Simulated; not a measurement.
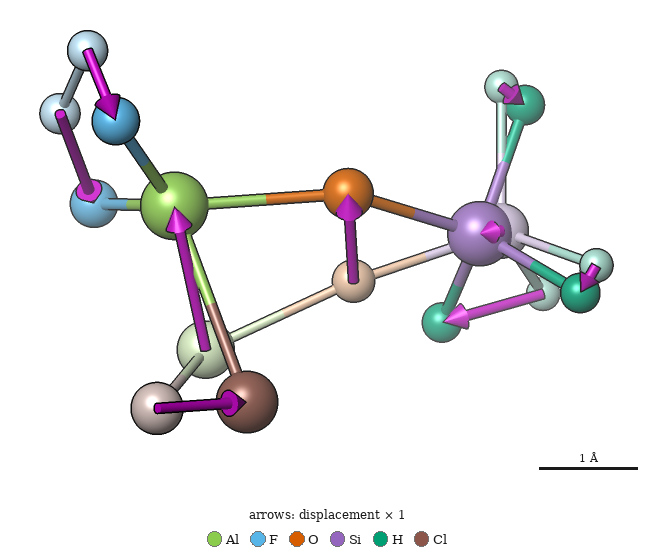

This is a relaxation of AlSiH3OClF2 (multiplicity 2). The starting structure is drawn faded, the final one solid; purple arrows show the displacements, at their true length. The two geometries are superimposed by the best rigid fit.

Style: ball-and-stick. Shown at a tilt.

The run was meant to prepare an end point of a later path (reaction) calculation, from a guessed geometry; whether the relaxed structure still is that end point isn't judged here.

All numbers below come from an electronic-structure code, UKS PBE0-D4/def2-SVP.

Input file:
```yaml
crystal:
  periodic: [false, false, false]
  atoms:
    - { symbol: Al, position_ang: [0.03358, 0.666771, -0.568138] }
    - { symbol: F, position_ang: [0.104763, 0.601571, 2.316769] }
    - { symbol: O, position_ang: [1.220952, -0.505405, -0.864743] }
    - { symbol: Si, position_ang: [2.425575, -1.529627, -1.34078] }
    - { symbol: H, position_ang: [1.846599, -2.752201, -1.975026] }
    - { symbol: H, position_ang: [3.319168, -0.84624, -2.325102] }
    - { symbol: H, position_ang: [3.263595, -1.920792, -0.167675] }
    - { symbol: Cl, position_ang: [-1.988883, 0.061451, -0.45005] }
    - { symbol: F, position_ang: [-0.329149, -0.477027, 2.879644] }
magnetization:
  spin_polarized: true
  initial_magnetization: 1
basis:
  gaussian: { orbitals: def2-SVP }
hamiltonian:
  xc: pbe0
  dispersion: d4
relax:
  f_tol: 0.03
  max_steps: 50
output:
  orbitals: {}
```

Launched with:
```bash
dft run input.yaml --threads 4 --pin off --max-ram 5120MiB --backend cpu --events-out ev --progress --plain --runs-dir out
```

Question: Describe the change and its energy.

Answer: The largest moves after the best rigid fit, 1.64 Å, are those of Al1 and F2. Largest moves by element: Al 1.64 Å, F 1.63 Å, Cl 1.21 Å, O 1.14 Å, H 1.13 Å, Si 0.29 Å. Some distances before and after: Al1–F9 3.651 → 1.654 Å, F2–F9 1.292 → 2.847 Å, Al1–F2 2.887 → 1.656 Å, Al1–O3 1.695 → 1.799 Å. New bonds form, among them: Al1–F2 (2.89 → 1.66 Å), Al1–F9 (3.65 → 1.65 Å). Bonds break, among them: F2–F9 (1.29 → 2.85 Å). Bond angles that change, for instance: O3–Al1–Cl8 118.8° → 75.9°, Al1–O3–Si4 172.1° → 146.6°, O3–Si4–H7 110.2° → 103.1°. The energy falls by 733.3 kJ/mol in 30 geometry steps. The largest force component goes from 3.9 to 0.016 eV/Å.

Limits of the set-up: the start holds two separate molecules, 2.9 Å apart at their closest, whose relative position is a soft coordinate.

A run of the PBE0-D4/def2-SVP relaxation behind this (9 atoms in its input) took 2.4 min on 4 threads of Arm Neoverse V2, with a peak memory of 0.4 GiB. The host was shared, and the program was a development build.
